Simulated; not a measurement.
Geometry relaxation of BN$_{2}$H$_{7}$

System: BN$_{2}$H$_{7}$.
Method: RKS B3LYP-D4/def2-SVP.

The input holds or restrains some coordinates. It belongs to a series of runs on one base structure; here: pulled along the bonds that form and break, towards end B. Figures and captions count atoms from 1; the log counts them from 0 in places.

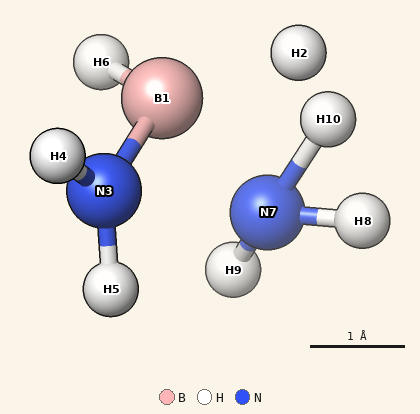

Fig. 1: The input geometry (ball-and-stick view, seen at a tilt; atoms are numbered from 1 in the order of the input).

Key numbers

```csv
quantity,value
outcome,converged under the restraints of the input
total energy,−3769.2407 eV
mean-field energy,−3769.0481 eV
"largest force (length of the vector) at the end, held atoms and coordinates included",2.069 eV/Å
hardware,"1 thread of Arm Neoverse V2, 24 GiB of memory available, shared host"
wall time,21 s
peak memory,0.14 GiB
```

The input
```yaml
crystal:
  periodic: [false, false, false]
  atoms:
    - { symbol: B, position_ang: [0.0, 0.0, 0.0] }
    - { symbol: H, position_ang: [0.0, 0.0, 1.54] }
    - { symbol: "N", position_ang: [1.3423, 0.0, -0.775] }
    - { symbol: H, position_ang: [1.8089, -0.9179, -1.0268] }
    - { symbol: H, position_ang: [1.7937, 0.9179, -1.0532] }
    - { symbol: H, position_ang: [-1.0305, 0.0, -0.595] }
    - { symbol: "N", position_ang: [0.0829, 1.7537, 0.5833] }
    - { symbol: H, position_ang: [0.4765, 1.9752, 1.5423] }
    - { symbol: H, position_ang: [-0.2631, 2.537, -0.0414] }
    - { symbol: H, position_ang: [0.0424, 0.8968, 1.5631] }
basis:
  gaussian: { orbitals: def2-SVP }
hamiltonian:
  xc: b3lyp
  dispersion: d4
relax:
  f_tol: 0.15
  max_steps: 25
  restrain:
    - { distance: [0, 6], at: 1.55, k: 30.0 }
    - { distance: [9, 1], at: 0.66, k: 30.0 }
    - { distance: [0, 1], at: 2.39, k: 30.0 }
    - { distance: [9, 6], at: 2.26, k: 30.0 }
```

Command:
```bash
dft run input.yaml --threads 1 --pin off --max-ram 2048MiB --backend cpu --events-out ev --progress --plain --runs-dir out
```

The program's output
```
The last accepted step is kept in [file] (removed where the run ends without a failure and the disk answers)
Engine: dft, aarch64-unknown-linux-gnu
Functional definition: B3LYP
  parameter a0 = 0.2
  parameter ax = 0.72
  parameter ac = 0.81
  exchange = (1 - a0 - ax)*slater_x + ax*b88_x + a0*exact_x
  correlation = (1 - ac)*vwn_rpa_c + ac*lyp_c
878 factors; integrals over basis functions are off by at most 3.3e-4 eV
mean field evaluation 1: about -3753.6823 eV, gradient 7.0e1 eV
mean field evaluation 2: about -3728.0228 eV, gradient 1.2e2 eV
mean field evaluation 4: about -3763.4875 eV, gradient 7.8e0 eV
mean field evaluation 8: about -3763.6229 eV, gradient 1.2e-1 eV
mean field -3763.62294181 eV, -138.3105920361 hartree, gradient 2.9e-5 eV, S^2 0.000000; 0 other end points of the search recorded, 0 dependent functions left out
the calculation of the forces begins
reference -3763.62317772 eV, -138.3106007060 hartree; 13, 13 occupied and 64, 64 virtual orbitals, 878 factors
relax step   1: F+E_penalty+E_count = -3763.82196244 eV  Δ(F+E_penalty+E_count) = +0.000e0 eV  max|allowed force component| = 5.185e0 eV/Å  E_restraint = 26.79654310 eV  max|allowed force component, restraints' pulls added| = 2.756e1 eV/Å  Δτ_max = 0.0000 Å  (24 SCF iters, accepted)
  distance B 0 - N 6 = 1.8500 Å
  distance H 9 - H 1 = 0.8981 Å
  distance B 0 - H 1 = 1.5400 Å
  distance H 9 - N 6 = 1.3023 Å
these checks for a lower state are left out or cut short: starts, cluster_reference, orbital_swaps, neighbouring_geometries, increment
878 factors; integrals over basis functions are off by at most 8.2e-4 eV
mean field evaluation 16: about -3763.8490 eV, gradient 1.5e1 eV
mean field -3765.14784437 eV, -138.3666311716 hartree, gradient 1.6e-5 eV, S^2 0.000000; 0 other end points of the search recorded, 0 dependent functions left out
[... from here on the field's lines of each further geometry are left out, up to the last ...]
relax step   2: F+E_penalty+E_count = -3765.34422888 eV  Δ(F+E_penalty+E_count) = -1.522e0 eV  max|allowed force component| = 5.859e0 eV/Å  E_restraint = 11.62389000 eV  max|allowed force component, restraints' pulls added| = 1.687e1 eV/Å  Δτ_max = 0.1948 Å  (33 SCF iters, accepted)
relax step   3: F+E_penalty+E_count = -3766.64011181 eV  Δ(F+E_penalty+E_count) = -1.296e0 eV  max|allowed force component| = 4.670e0 eV/Å  E_restraint = 3.11448570 eV  max|allowed force component, restraints' pulls added| = 8.784e0 eV/Å  Δτ_max = 0.1949 Å  (29 SCF iters, accepted)
relax step   4: F+E_penalty+E_count = -3767.93640044 eV  Δ(F+E_penalty+E_count) = -1.296e0 eV  max|allowed force component| = 3.417e0 eV/Å  E_restraint = 0.14811077 eV  max|allowed force component, restraints' pulls added| = 2.754e0 eV/Å  Δτ_max = 0.1927 Å  (27 SCF iters, accepted)
relax step   5: F+E_penalty+E_count = -3768.48102627 eV  Δ(F+E_penalty+E_count) = -5.446e-1 eV  max|allowed force component| = 1.984e0 eV/Å  E_restraint = 0.08691158 eV  max|allowed force component, restraints' pulls added| = 1.441e0 eV/Å  Δτ_max = 0.1945 Å  (27 SCF iters, accepted)
relax step   6: F+E_penalty+E_count = -3768.73876231 eV  Δ(F+E_penalty+E_count) = -2.577e-1 eV  max|allowed force component| = 1.317e0 eV/Å  E_restraint = 0.10546343 eV  max|allowed force component, restraints' pulls added| = 1.232e0 eV/Å  Δτ_max = 0.1994 Å  (27 SCF iters, accepted)
relax step   7: F+E_penalty+E_count = -3768.90332704 eV  Δ(F+E_penalty+E_count) = -1.646e-1 eV  max|allowed force component| = 1.415e0 eV/Å  E_restraint = 0.10778797 eV  max|allowed force component, restraints' pulls added| = 1.122e0 eV/Å  Δτ_max = 0.1934 Å  (26 SCF iters, accepted)
relax step   8: F+E_penalty+E_count = -3769.13133440 eV  Δ(F+E_penalty+E_count) = -2.280e-1 eV  max|allowed force component| = 1.907e0 eV/Å  E_restraint = 0.10286336 eV  max|allowed force component, restraints' pulls added| = 5.513e-1 eV/Å  Δτ_max = 0.2000 Å  (26 SCF iters, accepted)
relax step   9: F+E_penalty+E_count = -3769.22328706 eV  Δ(F+E_penalty+E_count) = -9.195e-2 eV  max|allowed force component| = 2.068e0 eV/Å  E_restraint = 0.11807451 eV  max|allowed force component, restraints' pulls added| = 2.096e-1 eV/Å  Δτ_max = 0.2000 Å  (26 SCF iters, accepted)
the calculation of the forces begins
reference -3769.04813870 eV, -138.5099643446 hartree; 13, 13 occupied and 64, 64 virtual orbitals, 878 factors
relax step  10: F+E_penalty+E_count = -3769.24041657 eV  Δ(F+E_penalty+E_count) = -1.713e-2 eV  max|allowed force component| = 1.973e0 eV/Å  E_restraint = 0.12372017 eV  max|allowed force component, restraints' pulls added| = 1.343e-1 eV/Å  Δτ_max = 0.1230 Å  (24 SCF iters, accepted)
```

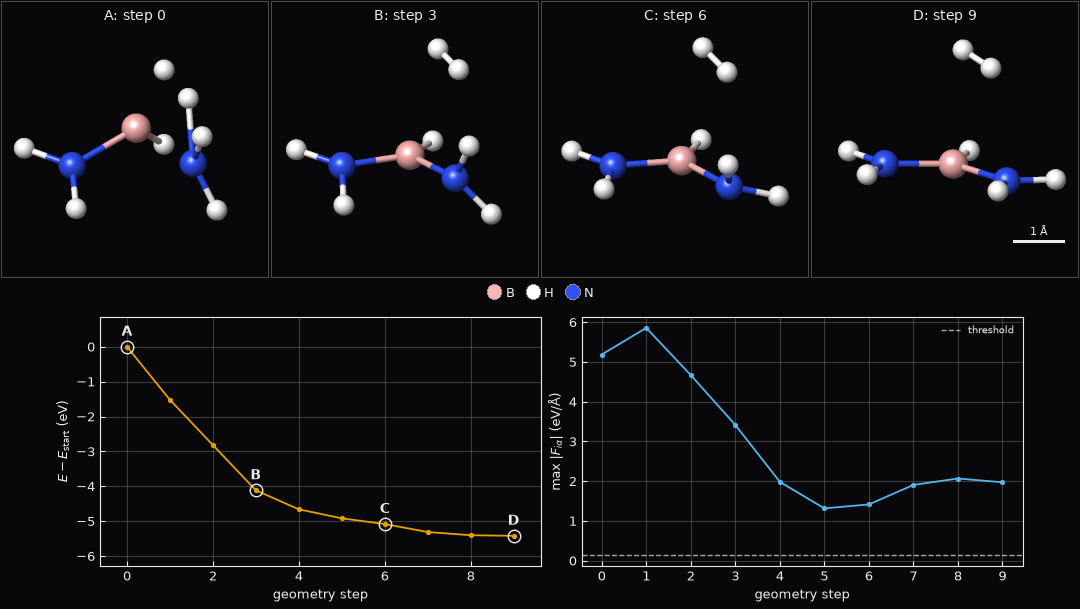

Fig. 2: Frames of the restrained relaxation (ball-and-stick view, seen at a tilt) above the curves, on which the letters mark them (the first geometry is step 0 here and step 1 in the log).

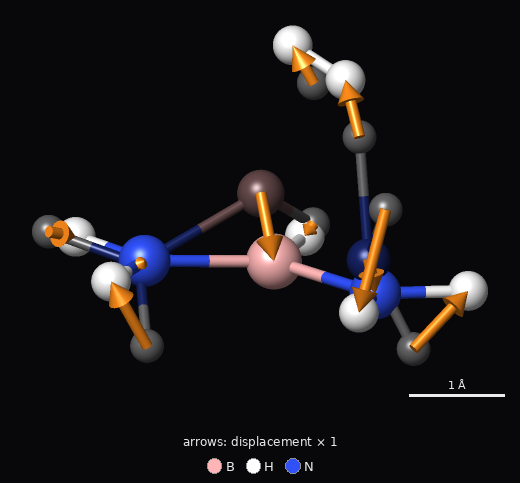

Fig. 3: Start (faint) and end (solid) with the displacements as orange arrows, at true length (ball-and-stick view, seen at a tilt). The two geometries are laid on each other by the best rigid fit. The largest move after the best rigid fit is that of H8, 1.12 Å. By element the largest moves are H 1.12 Å, B 0.75 Å, N 0.38 Å. Among the contacts that change: N7–H10 1.302 → 2.270 Å, B1–N7 1.850 → 1.482 Å, H2–H10 0.898 → 0.717 Å, B1–N3 1.550 → 1.407 Å. Among the angles that change: H4–N3–H5 120.0° → 113.6°, B1–N3–H5 120.0° → 124.1°, B1–N3–H4 120.0° → 122.2°. After 9 geometry steps the energy has fallen by 5.418 eV. Largest force component: 5.2 eV/Å at the start, 2 eV/Å at the end. (Atoms are counted from 1 in the order of the input.)

```
  distance B 0 - N 6 = 1.4817 Å
  distance H 9 - H 1 = 0.7172 Å
  distance B 0 - H 1 = 2.4048 Å
  distance H 9 - N 6 = 2.2699 Å
878 factors; integrals over basis functions are off by at most 4.1e-4 eV
mean field -3769.04790420 eV, -138.5099557268 hartree, gradient 8.8e-5 eV, S^2 0.000000; 1 other end points of the search recorded, 0 dependent functions left out
the calculation of the forces begins
reference -3769.04813870 eV, -138.5099643446 hartree; 13, 13 occupied and 64, 64 virtual orbitals, 878 factors
Total energy: -3769.24065108 eV, -138.5170390440 hartree
Atom 0 at     0.114662     0.629509    -0.391897 Å, force    -0.129519     1.973434     0.608644 eV/Å
Atom 1 at     0.136979    -0.301032     1.825459 Å, force     0.436144    -1.850172     0.273778 eV/Å
Atom 2 at     1.352272     0.016172    -0.657244 Å, force     0.015317     0.031810    -0.045301 eV/Å
Atom 3 at     1.420703    -0.902456    -1.072837 Å, force    -0.008301     0.009452    -0.025729 eV/Å
Atom 4 at     2.250263     0.429042    -0.435953 Å, force     0.004277    -0.011410     0.011210 eV/Å
Atom 5 at    -0.906132     0.062707    -0.698583 Å, force    -0.026026     0.004946    -0.001832 eV/Å
Atom 6 at     0.009131     1.961965     0.247617 Å, force     0.159122    -1.603006    -1.125169 eV/Å
Atom 7 at     0.805875     2.495158     0.573204 Å, force    -0.014165     0.012953    -0.004518 eV/Å
Atom 8 at    -0.884532     2.381733     0.463388 Å, force     0.010878     0.006662    -0.055605 eV/Å
Atom 9 at    -0.046120     0.389902     1.884146 Å, force    -0.447728     1.425333     0.364522 eV/Å
Dipole moment:     0.295161     0.098649     0.049881 e Å
```

Trajectory as extended XYZ (Å, eV, eV/Å), 10 frames, from step=1 to step=10
```
10
Properties=species:S:1:pos:R:3:forces:R:3 step=1 energy=-3763.82196
B     0.0000    0.0000    0.0000    4.3607   5.1854  -0.5234
H     0.0000    0.0000    1.5400    0.1325  -2.6695   0.1846
N     1.3423    0.0000   -0.7750   -1.2460  -1.6795   0.8830
H     1.8089   -0.9179   -1.0268   -0.5884   1.8029  -0.0178
H     1.7937    0.9179   -1.0532   -0.6352  -1.7970   0.8922
H    -1.0305    0.0000   -0.5950   -0.7637  -1.0740   0.7384
N     0.0829    1.7537    0.5833   -0.0482   0.7335  -1.1446
H     0.4765    1.9752    1.5423    0.6667   1.8065  -1.8591
H    -0.2631    2.5370   -0.0414    0.2731  -0.7817   1.7169
H     0.0424    0.8968    1.5631   -2.1514  -1.5266  -0.8703
10
Properties=species:S:1:pos:R:3:forces:R:3 step=2 energy=-3765.34423
B     0.0311    0.1269   -0.1272    3.2432   5.8592  -0.8248
H     0.0028   -0.0187    1.7248    0.1392  -1.9263   0.7678
N     1.3488   -0.0066   -0.7828   -1.3860  -1.1365   0.8303
H     1.8043   -0.9078   -1.0285   -0.4490   1.0696  -0.2957
H     1.7943    0.9001   -1.0465   -0.1464  -1.2232   0.8849
H    -1.0461   -0.0117   -0.5969   -0.6027  -1.4344   0.6297
N     0.1041    1.7883    0.4700    1.0095  -1.6389   1.1168
H     0.4739    1.9890    1.4904   -0.6078   0.5645  -3.3210
H    -0.2717    2.5572   -0.0484   -0.3476   0.7127  -0.0068
H     0.0117    0.7460    1.6825   -0.8522  -0.8466   0.2188
10
Properties=species:S:1:pos:R:3:forces:R:3 step=3 energy=-3766.64011
B     0.0621    0.2781   -0.2462    0.7100   4.6698  -0.1672
H    -0.0031   -0.0581    1.8610    0.0611  -4.1130   0.8314
N     1.3417   -0.0113   -0.7786   -0.1113  -0.4022   0.0934
H     1.7946   -0.9017   -1.0325   -0.5479   0.7158  -0.2789
H     1.7967    0.8871   -1.0346    0.2455  -1.0904   0.7628
H    -1.0514   -0.0352   -0.5874    0.1505  -1.0511   0.5199
N     0.1435    1.8152    0.3602    1.8751  -2.9261   2.5811
H     0.4536    1.9852    1.4312   -0.8173   0.0395  -3.9765
H    -0.2830    2.5800   -0.0660   -1.2115   1.5936  -0.6495
H    -0.0016    0.6236    1.8302   -0.3542   2.5641   0.2834
10
Properties=species:S:1:pos:R:3:forces:R:3 step=4 energy=-3767.93640
B     0.0714    0.4368   -0.3309    0.3205   1.6997   0.2505
H    -0.0120   -0.1505    1.9647    0.1069  -3.4173   0.2473
N     1.3433   -0.0038   -0.7763   -0.6947   0.0676   0.1434
H     1.7636   -0.8881   -1.0461   -0.4383   0.1451  -0.2953
H     1.8316    0.8563   -1.0065    0.9115  -0.3487   0.3810
H    -1.0298   -0.0600   -0.5586    0.5260  -0.2169   0.2713
N     0.2136    1.8350    0.2814   -0.3471   0.1089  -0.3293
H     0.4369    1.9762    1.2911   -0.0612  -0.1081  -1.5557
H    -0.3356    2.6258   -0.0805   -0.0673  -0.6040   0.4001
H    -0.0298    0.5352    1.9992   -0.2565   2.6736   0.4867
10
Properties=species:S:1:pos:R:3:forces:R:3 step=5 energy=-3768.48103
B     0.0869    0.4977   -0.3322    1.3102   1.6283   0.1068
H     0.0078   -0.2044    1.9730    0.2602  -1.9842   0.2301
N     1.3172   -0.0089   -0.7894    0.5485   1.4412   0.1626
H     1.6598   -0.9035   -1.1207   -0.3296   0.1016  -0.0614
H     1.9584    0.8137   -0.8652   -0.0861  -1.3717   0.1587
H    -0.9272   -0.0466   -0.4910   -1.0569  -0.6844  -0.0637
N     0.2120    1.8945    0.2205   -0.2441  -0.7948  -1.3874
H     0.5045    2.0308    1.1669    0.4129   0.1077   0.4272
H    -0.4753    2.5880   -0.0322   -0.4613   0.0261   0.0918
H    -0.0910    0.5014    2.0076   -0.3538   1.5302   0.3353
10
Properties=species:S:1:pos:R:3:forces:R:3 step=6 energy=-3768.73876
B     0.1041    0.5349   -0.3258    0.2091   1.3170  -0.0112
H     0.0379   -0.2452    1.9463    0.2528  -1.2575   0.4492
N     1.3164    0.0022   -0.7827    0.8541   1.2316   0.4005
H     1.5996   -0.9030   -1.1389   -0.2514   0.0836   0.1134
H     2.0574    0.7331   -0.7165   -0.3291  -1.1456  -0.2921
H    -0.9342   -0.0663   -0.4168   -0.1399  -0.0178  -0.1656
N     0.1953    1.9555    0.1772   -0.8105  -0.5581  -0.5261
H     0.6499    2.1335    1.0771   -0.0733   0.0531  -0.5225
H    -0.6368    2.5595    0.0527    0.6005  -0.6193   0.3953
H    -0.1364    0.4585    1.8646   -0.3124   0.9130   0.1590
10
Properties=species:S:1:pos:R:3:forces:R:3 step=7 energy=-3768.90333
B     0.1153    0.5644   -0.3464   -0.0749   1.2593   0.0478
H     0.0174   -0.2419    1.9157    0.2298  -1.4153   0.4821
N     1.3361    0.0051   -0.7538    0.4659   0.7866   0.3163
H     1.5739   -0.9138   -1.1031   -0.2258   0.0403   0.0761
H     2.1143    0.6716   -0.6923   -0.0340  -0.6378  -0.1858
H    -0.9334   -0.0440   -0.4673    0.1548   0.1866  -0.1589
N     0.1593    1.9763    0.1624   -0.9579  -0.6177  -0.1265
H     0.7465    2.1877    0.9873   -0.3908   0.0093  -0.8446
H    -0.7504    2.4910    0.1935    1.1218  -0.6746   0.2447
H    -0.1259    0.4662    1.8413   -0.2889   1.0634   0.1487
10
Properties=species:S:1:pos:R:3:forces:R:3 step=8 energy=-3769.13133
B     0.1095    0.5999   -0.3760   -0.1722   1.9068   0.2136
H     0.0980   -0.2561    1.8717    0.3324  -1.7219   0.4215
N     1.3435    0.0062   -0.6760    0.3377   0.2398   0.0781
H     1.4692   -0.9271   -1.0419   -0.0680   0.0252  -0.0319
H     2.2004    0.5514   -0.6076   -0.0452  -0.2727   0.0289
H    -0.9167    0.0113   -0.6581    0.0808   0.1801   0.0856
N     0.0658    1.9859    0.1857   -0.3680  -1.3716  -0.5663
H     0.7836    2.3151    0.8376   -0.2628  -0.0410  -0.4545
H    -0.8452    2.4294    0.3479    0.5513  -0.2868   0.0137
H    -0.0550    0.4468    1.8539   -0.3861   1.3421   0.2112
10
Properties=species:S:1:pos:R:3:forces:R:3 step=9 energy=-3769.22329
B     0.1138    0.6137   -0.3888   -0.3453   2.0678   0.3696
H     0.1329   -0.2672    1.8481    0.4327  -1.8068   0.3553
N     1.3548    0.0186   -0.6700    0.1148   0.0239   0.0544
H     1.4299   -0.9001   -1.0837    0.0238  -0.0063  -0.0078
H     2.2495    0.4549   -0.4667   -0.1072  -0.0902  -0.0380
H    -0.9155    0.0436   -0.6890    0.1327   0.0488   0.0217
N     0.0128    1.9705    0.2067    0.2717  -1.5459  -0.8468
H     0.8065    2.4131    0.6647   -0.1828   0.0122  -0.1534
H    -0.8786    2.3898    0.4460    0.1101  -0.1007  -0.0391
H    -0.0529    0.4259    1.8698   -0.4504   1.3972   0.2841
10
Properties=species:S:1:pos:R:3:forces:R:3 step=10 energy=-3769.24042
B     0.1147    0.6295   -0.3919   -0.1295   1.9734   0.6086
H     0.1370   -0.3010    1.8255    0.4361  -1.8502   0.2738
N     1.3523    0.0162   -0.6572    0.0153   0.0318  -0.0453
H     1.4207   -0.9025   -1.0728   -0.0083   0.0095  -0.0257
H     2.2503    0.4290   -0.4360    0.0043  -0.0114   0.0112
H    -0.9061    0.0627   -0.6986   -0.0260   0.0049  -0.0018
N     0.0091    1.9620    0.2476    0.1591  -1.6030  -1.1252
H     0.8059    2.4952    0.5732   -0.0142   0.0130  -0.0045
H    -0.8845    2.3817    0.4634    0.0109   0.0067  -0.0556
H    -0.0461    0.3899    1.8841   -0.4477   1.4253   0.3645
```
